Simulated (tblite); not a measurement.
# Frequency calculation of C$_{6}$H$_{10}$N

- system: C$_{6}$H$_{10}$N, multiplicity 2
- method: GFN2-xTB harmonic vibrations, gas phase (tblite 0.8.0)

It belongs to a series of runs on one base structure; here: H removed from sp3 C.

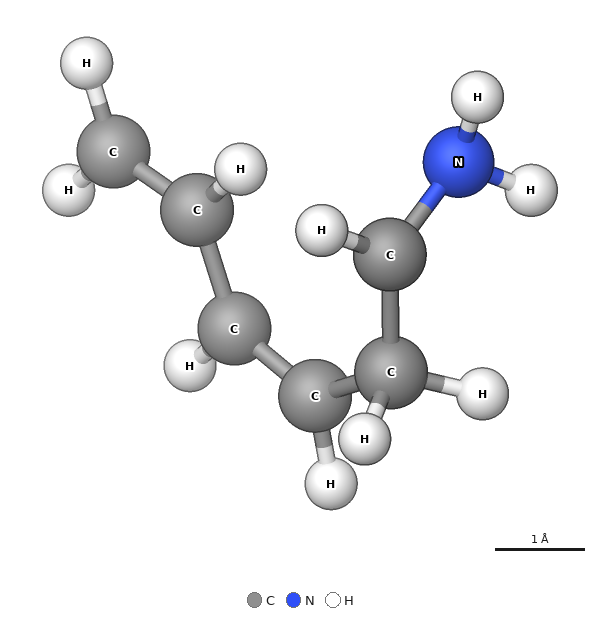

Figure 1. The structure as given in the input (ball-and-stick view, seen at a tilt).

### Input file
```
{"job": {"kind": "ir", "xc": "GFN2-xTB", "basis": "xTB"}, "charge": 0, "multiplicity": 2}
C     -2.499481     1.340907     0.336960
C     -1.357727     0.664410     0.261731
C     -1.297289    -0.742726    -0.058963
C     -0.218173    -1.521027    -0.135884
C      1.249661    -1.213426     0.089771
C      1.688318     0.174805     0.340118
N      1.877870     1.057699    -0.727729
H     -3.452861     0.868374     0.160248
H     -2.525734     2.389802     0.578345
H     -0.417495     1.161532     0.440496
H     -2.261367    -1.201267    -0.255674
H     -0.369975    -2.565990    -0.385696
H      1.559128    -1.835528     0.939731
H      1.776809    -1.601489    -0.794180
H      1.632521     0.609896     1.320856
H      2.114362     0.593102    -1.594676
H      2.494435     1.832956    -0.525364
```

The first line tells a small driver script what to run in tblite; the rest is the geometry in Å.

Launched with:
```bash
OMP_NUM_THREADS=1 python <driver script> task.json out
```

### The program's output
```
mode    cm-1     km/mol
  1     -44.3      0.58
  2      72.0      3.99
  3     103.9      3.19
  4     161.1      7.09
  5     213.2     20.59
  6     297.4      4.48
  7     321.5      1.19
  8     379.9      6.97
  9     433.6     20.62
 10     441.2      6.08
 11     590.2      9.46
 12     710.1     14.37
 13     771.3     67.73
 14     773.9    103.00
 15     858.0      2.87
 16     878.0      8.50
 17     909.2      0.35
 18     933.7      1.16
 19     945.1      1.39
 20    1010.6     10.66
 21    1016.6     15.70
 22    1104.8      4.11
 23    1145.6      1.88
 24    1220.2      3.75
 25    1252.8      7.79
 26    1256.7      0.78
 27    1276.0      2.29
 28    1302.5      2.45
 29    1358.6     21.96
 30    1389.1     28.44
 31    1423.0      2.02
 32    1449.8      9.38
 33    1504.3     63.23
 34    1663.0      1.09
 35    1684.7     25.22
 36    2866.2     59.08
 37    2897.8     49.21
 38    3008.4     20.13
 39    3026.3    100.36
 40    3088.2     24.94
 41    3107.6      7.69
 42    3124.7     53.00
 43    3126.6     54.64
 44    3380.0      6.14
 45    3441.6      1.40
```

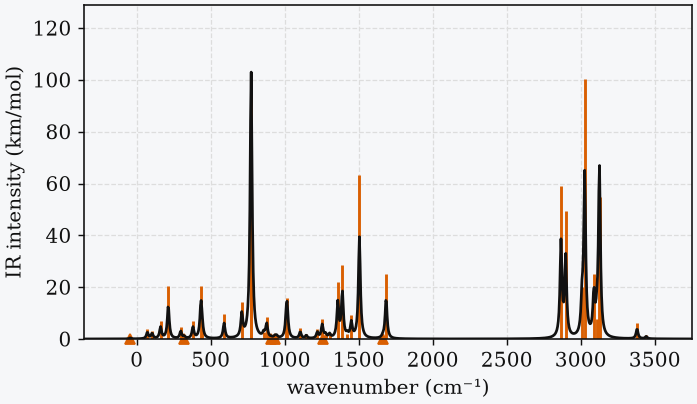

Figure 2. Harmonic infrared spectrum, unscaled: sticks (degenerate modes added up, dark ones marked on the axis) with a Lorentzian envelope of 16 cm⁻¹ full width, scaled to the tallest stick; imaginary modes are drawn at negative wavenumbers. 45 modes from 44i to 3442 cm⁻¹, 1 imaginary beyond 8i (44i cm⁻¹): not a clean minimum; so soft a mode can be a shallow saddle, an incomplete relaxation or noise of the force constants. The strongest line is at 774 cm⁻¹ (103 km/mol).

### Results in brief

```csv
quantity,value
outcome,converged
total energy,−563.8990 eV
zero-point energy,88.5180 kcal/mol
hardware,"1 CPU thread, shared host"
peak memory,0.18 GiB
```

Time and hardware: the GFN2-xTB harmonic vibrations run behind this (17 atoms in its input) needed 0.28 s of wall time on one thread of AMD EPYC 9B45. The machine was shared with other jobs.
